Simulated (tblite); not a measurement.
# C6H14BFSi: the cost of one run

Programs: tblite 0.8.0 and PySCF 2.14.0, with density-fitted response routines of our own. Each step states its level of theory. These are calculated values for one molecule in the gas phase, unless marked as measured. Atoms are numbered from 0 throughout.

## (1) The molecule as given

23 atoms, charge 0, multiplicity 1; geometry from: force field or distance geometry start.

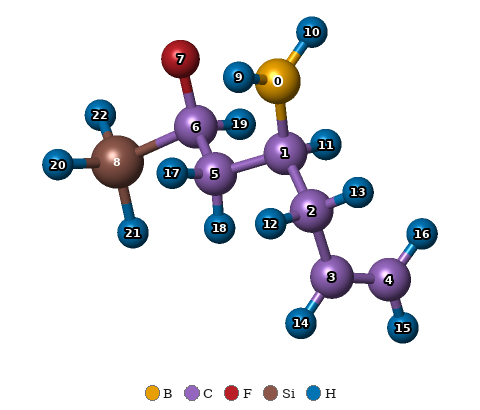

The starting geometry (boron amber, carbon purple, fluorine red, silicon brown, hydrogen blue), atoms numbered.

## (2) Relaxing the molecule with GFN2-xTB

The job: settings as JSON, then the geometry in Å.

```
{"job": {"kind": "relax", "xc": "GFN2-xTB", "basis": "xTB"}, "charge": 0, "multiplicity": 1}
B     -0.401100     2.324400     0.524200
C     -0.617600     0.759500     0.270300
C     -1.775500     0.545600    -0.702000
C     -2.201500    -0.887600    -0.818600
C     -2.814100    -1.528300     0.203300
C      0.684200     0.098100    -0.246700
C      1.780400    -0.013100     0.830600
F      2.256400     1.239400     1.194500
Si     3.231800    -1.031300     0.206800
H     -0.120800     3.035000    -0.369300
H     -0.542100     2.777800     1.606900
H     -0.888800     0.298700     1.260100
H     -1.494900     0.910900    -1.705800
H     -2.666800     1.141900    -0.388400
H     -2.025700    -1.419800    -1.737100
H     -3.113400    -2.562900     0.096500
H     -3.023400    -1.012900     1.133800
H      1.079300     0.658900    -1.119500
H      0.454100    -0.926100    -0.590500
H      1.378200    -0.520800     1.741500
H      3.794500    -0.372700    -0.979600
H      2.763600    -2.376300    -0.144800
H      4.258200    -1.111400     1.268300
```

The run is started by

```console
$ OMP_NUM_THREADS=1 python probes_run.py task.json out
```

This one command runs all jobs of the session in turn.

**Question.** How long does this first job take on 1 thread of Arm Neoverse V2, shared host, and how much memory does it need?

About 1.2 s, with a peak of 0.18 GiB.
